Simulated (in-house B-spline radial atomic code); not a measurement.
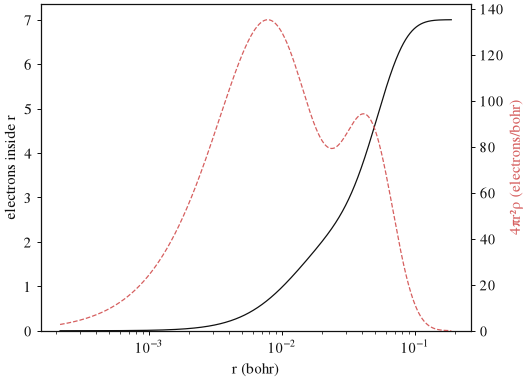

Pu⁸⁷⁺ (Z = 94, 7 electrons) in the configuration [He] 2s2 2p3 (open shells shared over both j by 2j + 1). Computed with an in-house B-spline radial code: Dirac-Hartree-Fock, average of configuration, Fermi nucleus, basis-set limit.

The plot shows the number of electrons inside radius r (solid) and the radial density 4πr²ρ (dashed).

Q: What does the plot show?

Answer: The count levels off at 7 electrons. Half of them lie within 0.0375 bohr, 90 % within 0.0765 bohr and 99 % within 0.115 bohr. The radial density has a minimum at 0.024 bohr, where the count stands at 2.3; this parts the shells that the density resolves.

A run of the calculation behind this took 0.36 s of wall time on one thread (processor not recorded).
